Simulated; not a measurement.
```xyz
10

C    -0.5535    1.0480    0.0505
C    -0.2033   -0.4060    0.4137
C     0.9511   -0.9006   -0.3848
S     0.9370   -2.1885   -1.4396
H    -0.8672    1.1194   -0.9954
H    -1.3727    1.4083    0.6799
H     0.3043    1.7138    0.1959
H    -1.0667   -1.0620    0.2689
H     0.0744   -0.4468    1.4792
H     1.8796   -0.3366   -0.2653
```

These are results of RKS PBE0-D4/6-31G, not measurements.

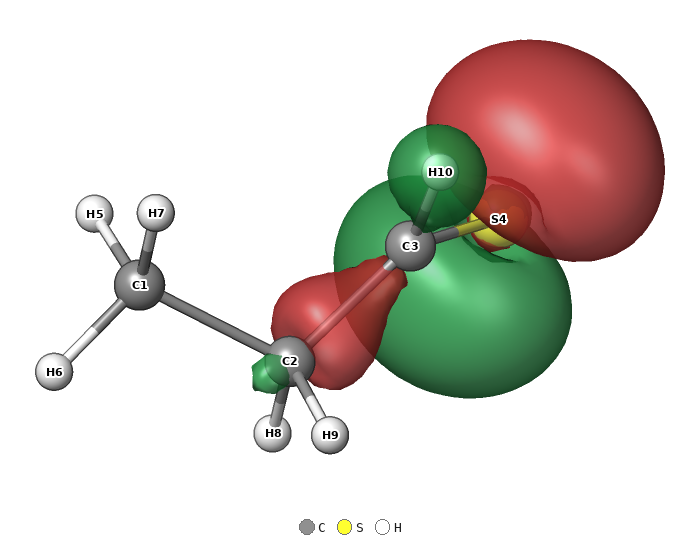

C$_{3}$H$_{6}$S. The HOMO at ±0.15 Å⁻³ᐟ² (green and red are the two phases), seen at a tilt.

What is the character of this orbital?

It lies mainly on S4 (about 85 %) and C3 (about 5 %); largely a lone pair of S4. Its energy is −6.39 eV.

Run time: the PBE0-D4/6-31G relaxation behind this (10 atoms in its input) needed 19 s of wall time on one thread of Arm Neoverse V1, with a peak memory of 0.12 GiB. The host was shared with other jobs. The program was a development build.
